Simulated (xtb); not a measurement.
## C$_{2}$H$_{8}$MoN$_{2}$S$_{2}$: geometry relaxation (part 1 of 4)

The run: geometry relaxation of C$_{2}$H$_{8}$MoN$_{2}$S$_{2}$ (Mo(NH)2(SMe)2). Method and program: GFN2-xTB (xtb 6.7.1).

The geometry comes from this level: GFN2-xTB.

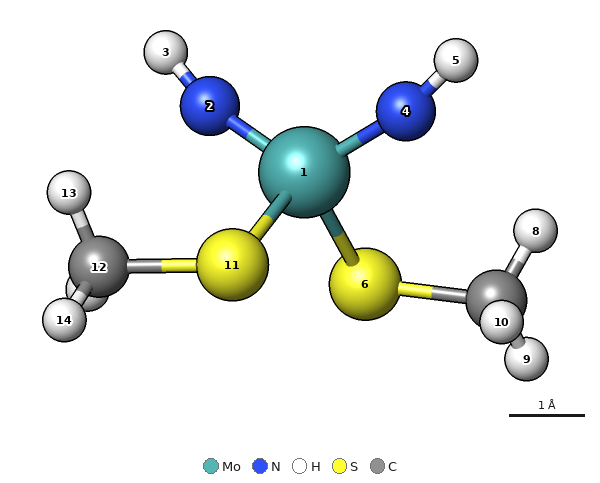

Figure 1. The starting structure (ball-and-stick view, seen at a tilt; atoms are numbered from 1 in the order of the input). Sticks mark near contacts. Bond lengths as drawn: C–H 1.09 Å, C–S 1.83 Å, H–N 1.01 Å, Mo–N 1.74 Å and Mo–S 2.33 Å.

**Input file (start.xyz)**
```
15

Mo     0.59733     0.24028     0.19528
N      1.03384     0.23309     1.87557
H      1.50451     0.33402     2.76869
N      1.70224     0.81634    -1.01323
H      2.50021     1.18302    -1.52113
S     -1.34432     1.51664     0.03836
C     -1.25822     2.24069    -1.64011
H     -0.43540     2.95204    -1.66873
H     -2.20102     2.75293    -1.81599
H     -1.11614     1.45389    -2.37803
S      0.05954    -1.94390    -0.41276
C     -0.22194    -2.81304     1.17277
H      0.73728    -2.93807     1.67082
H     -0.64799    -3.78493     0.93499
H     -0.90992    -2.24300     1.79350
```

**File .CHRG**
```
0
```

**File .UHF**
```
0
```

Hardware: 1 thread of Intel Xeon @ 2.70GHz, 189 GiB of memory available, shared host.

Launch command:
```bash
xtb start.xyz --gfn 2 -o vtight --parallel 1 > xtb.out 2> xtb.err
```

**Output**
```
* xtb version 6.7.1
   ID    Z sym.   atoms
    1   42 Mo     1
    2    7 N      2, 4
    3    1 H      3, 5, 8-10, 13-15
    4   16 S      6, 11
    5    6 C      7, 12

           -------------------------------------------------
          |                Calculation Setup                |
           -------------------------------------------------

          program call               : xtb start.xyz --gfn 2 -o vtight --parallel 1
          coordinate file            : start.xyz
          omp threads                :                     1

           -------------------------------------------------
          |                 G F N 2 - x T B                 |
           -------------------------------------------------

      * Hamiltonian:
        H0-scaling (s, p, d)           1.850000    2.230000    2.230000
        zeta-weighting                 0.500000
      * Dispersion:
        s8                             2.700000
        a1                             0.520000
        a2                             5.000000
        s9                             5.000000
      * Repulsion:
        kExp                           1.500000    1.000000
        rExp                           1.000000
      * Coulomb:
        alpha                          2.000000
        third order                    shell-resolved
        anisotropic                    true
        a3                             3.000000
        a5                             4.000000
        cn-shift                       1.200000
        cn-exp                         4.000000
        max-rad                        5.000000

          ...................................................
          :                      SETUP                      :
          :.................................................:
          :  # basis functions                  54          :
          :  # atomic orbitals                  51          :
          :  # shells                           25          :
          :  # electrons                        44          :
          :  max. iterations                   250          :
          :  Hamiltonian                  GFN2-xTB          :
          :  restarted?                      false          :
          :  GBSA solvation                  false          :
          :  PC potential                    false          :
          :  electronic temp.          300.0000000     K    :
          :  accuracy                    1.0000000          :
          :  -> integral cutoff          0.2500000E+02      :
          :  -> integral neglect         0.1000000E-07      :
          :  -> SCF convergence          0.1000000E-05 Eh   :
          :  -> wf. convergence          0.1000000E-03 e    :
          :  Broyden damping             0.4000000          :
          :  net charge                          0          :
          :  unpaired electrons                  0          :
          ...................................................

 iter      E             dE          RMSdq      gap      omega  full diag
   1    -20.8650838 -0.208651E+02  0.164E+01    1.36       0.0  T
   2    -20.4266106  0.438473E+00  0.157E+01    4.43       1.0  T
   3    -22.7714368 -0.234483E+01  0.641E+00    2.63       1.0  T
   4    -22.9772868 -0.205850E+00  0.510E+00    2.74       1.0  T
   5    -22.9715622  0.572458E-02  0.543E+00    2.29       1.0  T
   6    -23.0266834 -0.551212E-01  0.189E+00    2.43       1.0  T
   7    -23.0329304 -0.624700E-02  0.754E-01    2.46       1.0  T
   8    -23.0328063  0.124108E-03  0.364E-01    2.50       1.0  T
   9    -23.0334018 -0.595532E-03  0.209E-01    2.47       1.0  T
  10    -23.0334257 -0.238696E-04  0.855E-02    2.47       1.0  T
  11    -23.0334551 -0.293631E-04  0.292E-02    2.48       1.0  T
  12    -23.0334501  0.498308E-05  0.291E-02    2.48       1.0  T
  13    -23.0334554 -0.529764E-05  0.881E-03    2.48       2.9  T
  14    -23.0334559 -0.511523E-06  0.310E-03    2.48       8.3  T
  15    -23.0334558  0.297291E-07  0.311E-03    2.48       8.3  T
  16    -23.0334559 -0.342568E-07  0.979E-04    2.48      26.4  T
  17    -23.0334559 -0.444420E-08  0.317E-04    2.48      81.5  T

   *** convergence criteria satisfied after 17 iterations ***

         #    Occupation            Energy/Eh            Energy/eV
      -------------------------------------------------------------
         1        2.0000           -0.7348296             -19.9957
       ...           ...                  ...                  ...
        16        2.0000           -0.4123214             -11.2198
        17        2.0000           -0.4107707             -11.1776
        18        2.0000           -0.4029217             -10.9641
        19        2.0000           -0.3950857             -10.7508
        20        2.0000           -0.3933036             -10.7023
        21        2.0000           -0.3815952             -10.3837
        22        2.0000           -0.3767296             -10.2513 (HOMO)
        23                         -0.2857524              -7.7757 (LUMO)
        24                         -0.2543268              -6.9206
        25                         -0.2384749              -6.4892
        26                         -0.2292905              -6.2393
        27                         -0.1893943              -5.1537
       ...                                ...                  ...
        51                          0.9771407              26.5894
      -------------------------------------------------------------
                  HL-Gap            0.0909772 Eh            2.4756 eV
             Fermi-level           -0.3312410 Eh           -9.0135 eV

 SCC (total)                   0 d,  0 h,  0 min,  0.033 sec
 SCC setup                      ...        0 min,  0.000 sec (  0.491%)
 Dispersion                     ...        0 min,  0.000 sec (  0.383%)
 classical contributions        ...        0 min,  0.000 sec (  0.214%)
 integral evaluation            ...        0 min,  0.004 sec ( 11.853%)
 iterations                     ...        0 min,  0.020 sec ( 60.612%)
 molecular gradient             ...        0 min,  0.009 sec ( 25.522%)
 printout                       ...        0 min,  0.000 sec (  0.855%)

         :::::::::::::::::::::::::::::::::::::::::::::::::::::
         ::                     SUMMARY                     ::
         :::::::::::::::::::::::::::::::::::::::::::::::::::::
         :: total energy             -22.809603262043 Eh    ::
         :: gradient norm              0.000828592989 Eh/a0 ::
         :: HOMO-LUMO gap              2.475615155402 eV    ::
         ::.................................................::
         :: SCC energy               -23.033406428035 Eh    ::
         :: -> isotropic ES            0.063540415372 Eh    ::
         :: -> anisotropic ES          0.001456081177 Eh    ::
         :: -> anisotropic XC          0.019104783025 Eh    ::
         :: -> dispersion             -0.014102490445 Eh    ::
         :: repulsion energy           0.223803165992 Eh    ::
         :: add. restraining           0.000000000000 Eh    ::
         :: total charge               0.000000000000 e     ::
         :::::::::::::::::::::::::::::::::::::::::::::::::::::

      -----------------------------------------------------------
     |                   =====================                   |
     |                        A N C O P T                        |
     |                   =====================                   |
     |               Approximate Normal Coordinate               |
     |                Rational Function Optimizer                |
      -----------------------------------------------------------
      -----------------------------------------------------------
     |                   =====================                   |
     |                        A N C O P T                        |
     |                   =====================                   |
     |               Approximate Normal Coordinate               |
     |                Rational Function Optimizer                |
      -----------------------------------------------------------

          ...................................................
          :                      SETUP                      :
          :.................................................:
          :   optimization level         verytight          :
          :   max. optcycles                   300          :
          :   ANC micro-cycles                  20          :
          :   degrees of freedom                39          :
          :.................................................:
          :   RF solver                   davidson          :
          :   write xtbopt.log                true          :
          :   linear?                        false          :
          :   energy convergence         0.1000000E-06 Eh   :
          :   grad. convergence          0.2000000E-03 Eh/α :
          :   maxmium RF displ.          1.0000000          :
          :   Hlow (freq-cutoff)         0.1000000E-01      :
          :   Hmax (freq-cutoff)         5.0000000          :
          :   S6 in model hess.         20.0000000          :
          ...................................................

generating ANC from exact Hessian ...
Using Lindh-Hessian (1995)
 Shifting diagonal of input Hessian by    1.0301391652522246E-002
 Lowest  eigenvalues of input Hessian
    0.010000    0.010017    0.010049    0.000000    0.000000    0.000000
    0.000000    0.000000    0.000000    0.011200    0.011523    0.011774
    0.012080    0.012223    0.012644    0.013656    0.013934    0.017589
 Highest eigenvalues
    1.105667    1.106236    1.112474    1.113177    1.456815    1.691430

........................................................................
.............................. CYCLE    1 ..............................
........................................................................

 iter      E             dE          RMSdq      gap      omega  full diag
   1    -23.0334559 -0.230335E+02  0.818E-05    2.48       0.0  T
   2    -23.0334559  0.111481E-09  0.146E-04    2.48     176.6  T
   3    -23.0334559 -0.158515E-09  0.195E-05    2.48    1323.8  T
     SCC iter.                  ...        0 min,  0.004 sec
     gradient                   ...        0 min,  0.008 sec
 * total energy  :   -22.8096033 Eh     change       -0.7552856E-09 Eh
   gradient norm :     0.0006553 Eh/α   predicted     0.0000000E+00 (-100.00%)
   displ. norm   :     0.0231542 α      lambda       -0.5029776E-05
   maximum displ.:     0.0164307 α      in ANC's #11, #12, #15, ...

........................................................................
.............................. CYCLE    2 ..............................
........................................................................

 iter      E             dE          RMSdq      gap      omega  full diag
   1    -23.0334871 -0.230335E+02  0.394E-02    2.48       0.0  T
   2    -23.0334860  0.115678E-05  0.370E-02    2.48       1.0  T
   3    -23.0334883 -0.228462E-05  0.346E-02    2.48       1.0  T
   4    -23.0334895 -0.121405E-05  0.938E-03    2.48       2.8  T
   5    -23.0334895  0.128530E-07  0.785E-03    2.48       3.3  T
   6    -23.0334896 -0.985893E-07  0.106E-03    2.48      24.3  T
   7    -23.0334896  0.528033E-09  0.100E-03    2.48      25.7  T
   8    -23.0334896 -0.117397E-08  0.598E-04    2.48      43.2  T
   9    -23.0334896 -0.611337E-09  0.189E-04    2.48     136.9  T
     SCC iter.                  ...        0 min,  0.010 sec
     gradient                   ...        0 min,  0.009 sec
 * total energy  :   -22.8096029 Eh     change        0.3188428E-06 Eh
   gradient norm :     0.0009120 Eh/α   predicted    -0.2517312E-05 (-889.52%)
   displ. norm   :     0.0159641 α      lambda       -0.4688540E-05
   maximum displ.:     0.0093714 α      in ANC's #12, #4, #3, ...

........................................................................
.............................. CYCLE    3 ..............................
........................................................................

 iter      E             dE          RMSdq      gap      omega  full diag
   1    -23.0334602 -0.230335E+02  0.328E-02    2.48       0.0  T
   2    -23.0334604 -0.225100E-06  0.164E-02    2.48       1.6  T
   3    -23.0334596  0.759123E-06  0.252E-02    2.48       1.0  T
   4    -23.0334606 -0.970683E-06  0.632E-03    2.48       4.1  T
   5    -23.0334606 -0.206531E-07  0.283E-03    2.48       9.1  T
   6    -23.0334606  0.197403E-08  0.206E-03    2.48      12.6  T
   7    -23.0334606 -0.503303E-08  0.118E-03    2.48      21.9  T
   8    -23.0334606 -0.171524E-08  0.745E-04    2.48      34.7  T
   9    -23.0334606 -0.573159E-09  0.131E-04    2.48     197.8  T
     SCC iter.                  ...        0 min,  0.008 sec
     gradient                   ...        0 min,  0.008 sec
 * total energy  :   -22.8096042 Eh     change       -0.1258323E-05 Eh
   gradient norm :     0.0007065 Eh/α   predicted    -0.2345435E-05 (  86.39%)
   displ. norm   :     0.0429371 α      lambda       -0.1045958E-04
   maximum displ.:     0.0240587 α      in ANC's #4, #11, #1, ...

........................................................................
.............................. CYCLE    4 ..............................
........................................................................

 iter      E             dE          RMSdq      gap      omega  full diag
   1    -23.0333610 -0.230334E+02  0.516E-02    2.47       0.0  T
   2    -23.0333619 -0.926666E-06  0.298E-02    2.47       1.0  T
   3    -23.0333588  0.314445E-05  0.612E-02    2.47       1.0  T
   4    -23.0333646 -0.585247E-05  0.149E-02    2.47       1.7  T
   5    -23.0333649 -0.304981E-06  0.766E-03    2.47       3.4  T
   6    -23.0333650 -0.804930E-07  0.247E-03    2.47      10.4  T
   7    -23.0333650 -0.206653E-08  0.189E-03    2.47      13.7  T
   8    -23.0333650 -0.929238E-08  0.799E-04    2.47      32.3  T
   9    -23.0333650 -0.900510E-09  0.368E-04    2.47      70.2  T
     SCC iter.                  ...        0 min,  0.010 sec
     gradient                   ...        0 min,  0.009 sec
 * total energy  :   -22.8095957 Eh     change        0.8503023E-05 Eh
   gradient norm :     0.0015831 Eh/α   predicted    -0.5234395E-05 (-161.56%)
   displ. norm   :     0.0270823 α      lambda       -0.1705759E-04
   maximum displ.:     0.0190941 α      in ANC's #11, #1, #10, ...

........................................................................
.............................. CYCLE    5 ..............................
........................................................................

 iter      E             dE          RMSdq      gap      omega  full diag
   1    -23.0334723 -0.230335E+02  0.393E-02    2.48       0.0  T
   2    -23.0334721  0.196470E-06  0.342E-02    2.48       1.0  T
   3    -23.0334738 -0.168706E-05  0.322E-02    2.48       1.0  T
   4    -23.0334749 -0.113720E-05  0.719E-03    2.48       3.6  T
   5    -23.0334748  0.116017E-06  0.889E-03    2.48       2.9  T
   6    -23.0334749 -0.137367E-06  0.141E-03    2.48      18.3  T
   7    -23.0334749  0.100268E-08  0.125E-03    2.48      20.7  T
   8    -23.0334750 -0.207936E-08  0.710E-04    2.48      36.3  T
   9    -23.0334750 -0.377913E-09  0.506E-04    2.48      51.0  T
     SCC iter.                  ...        0 min,  0.008 sec
     gradient                   ...        0 min,  0.008 sec
 * total energy  :   -22.8096077 Eh     change       -0.1204787E-04 Eh
   gradient norm :     0.0003951 Eh/α   predicted    -0.8531091E-05 ( -29.19%)
   displ. norm   :     0.0361664 α      lambda       -0.7681650E-05
   maximum displ.:     0.0235286 α      in ANC's #10, #3, #11, ...

........................................................................
.............................. CYCLE    6 ..............................
........................................................................
```
